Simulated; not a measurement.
## K: atomic calculation

A free K atom in the configuration [Ar] 4s1 (high spin). Computed at this level: scalar-relativistic Kohn-Sham, LDA (Slater exchange, VWN5 correlation), spin-polarised, spherical densities, finite nucleus (the in-house radial solver).

Input file:
```
Z 19
configuration [Ar] 4s1 3d0 4p0 5s0 4f0
relativity scalar-relativistic
functional lda,vwn5
spin polarised
nucleus finite rms 3.4349 fm
c 137.035999084
```

Energies in input and log are in hartree, lengths in bohr (the nuclear radius in fm).

Hardware: 1 CPU thread, shared host.

Output:
```
1s      1   1.0000        -129.04326813
2s      1   1.0000         -12.94251089
2p      1   3.0000         -10.28805661
3s      1   1.0000          -1.29106432
3p      1   3.0000          -0.69097169
4s      1   1.0000          -0.09658198
3d      1   0.0000           0.00019521
4p      1   0.0000          -0.03547360
5s      1   0.0000          -0.00254165
4f      1   0.0000           0.00028701
1s      2   1.0000        -129.04266456
2s      2   1.0000         -12.94189444
2p      2   3.0000         -10.28748967
3s      2   1.0000          -1.28940152
3p      2   3.0000          -0.68829732
4s      2   0.0000          -0.07469416
3d      2   0.0000           0.00019523
4p      2   0.0000          -0.02058812
5s      2   0.0000          -0.00080898
4f      2   0.0000           0.00028701
Etot -600.5700095772015
Ekin 603.7591020971394
Encl -1430.8464919152107
Eh 258.31490629524797
Exc -31.79752605437817
err 2.1175869418887753e-10
it 14
```

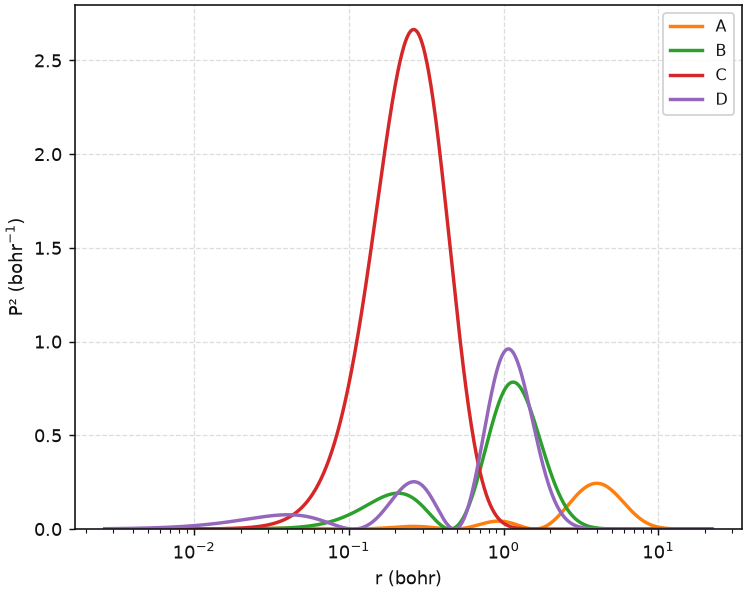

Fig. 1: The radial probability densities P² of 4s up, 3s up, 2p up and 3p up. A is 4s up; B is 3p up; C is 2p up; D is 3s up. 2p up: outer maximum at 0.263 bohr, ⟨r⟩ = 0.351 bohr, 0 nodes, eigenvalue −280.0 eV; 3s up: outer maximum at 1.08 bohr, ⟨r⟩ = 1.27 bohr, 2 nodes, eigenvalue −35.1 eV; 3p up: outer maximum at 1.15 bohr, ⟨r⟩ = 1.44 bohr, 1 node, eigenvalue −18.8 eV; 4s up: outer maximum at 4.01 bohr, ⟨r⟩ = 4.82 bohr, 3 nodes, eigenvalue −2.63 eV.

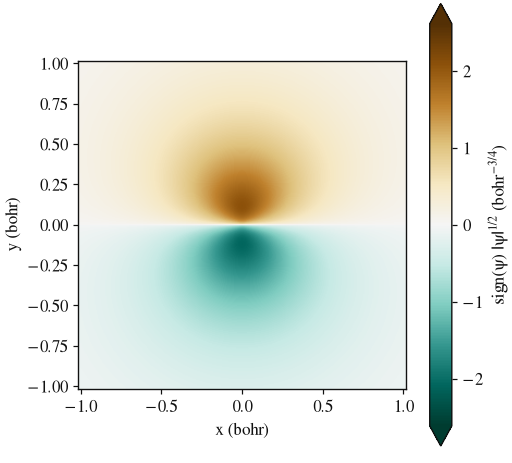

Fig. 2: One occupied orbital of down spin is shown. In the xy plane through the nucleus, the colour gives the signed square root of ψ. The radial function comes from the spherical calculation and is multiplied by a real spherical harmonic; the overall sign is chosen so that the largest lobe of P(r) is positive; at the scalar-relativistic level it is the large component. It is 2p(y) of down spin. It has the nodal plane xz and no radial node. The maximum of P² lies at 0.263 bohr, ⟨r⟩ = 0.351 bohr, 90 % of the charge lies within 0.581 bohr, and the eigenvalue is −279.9 eV, with 3 electrons in the shell for this spin.

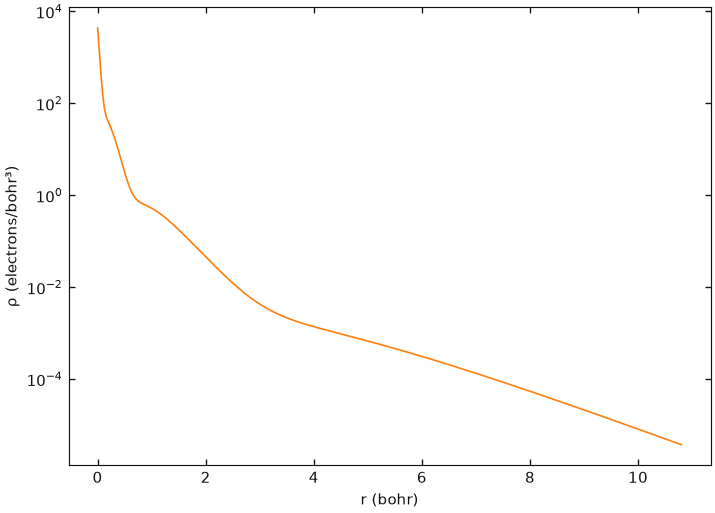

Fig. 3: The electron density ρ(r) on a logarithmic scale. The density falls from 4300 electrons/bohr³ at the inner end (r = 0.0027 bohr) to 0.001 at r = 4.45 bohr, a common measure of the size of an atom or ion. The highest occupied orbital, 4s up (⟨r⟩ = 4.82 bohr, −2.63 eV), is also the most diffuse and sets the fall-off far out: over the last part drawn ln ρ falls by 0.96 per bohr, against 2√(−2ε) = 0.88 for the pure exponential. The steps in the slope mark the shells; the radial density has its minima at 0.13 and 0.72 bohr.

Key numbers:

- outcome: converged
- total energy: −600.570010 hartree
- kinetic energy: 603.759102 hartree
- electron–nucleus energy: −1430.8465 hartree
- Hartree energy: 258.314906 hartree
- exchange–correlation energy: −31.797526 hartree
- radius at density 0.001 e/bohr³: 4.45 bohr
- SCF iterations: 14
- wall time: 1.5 s
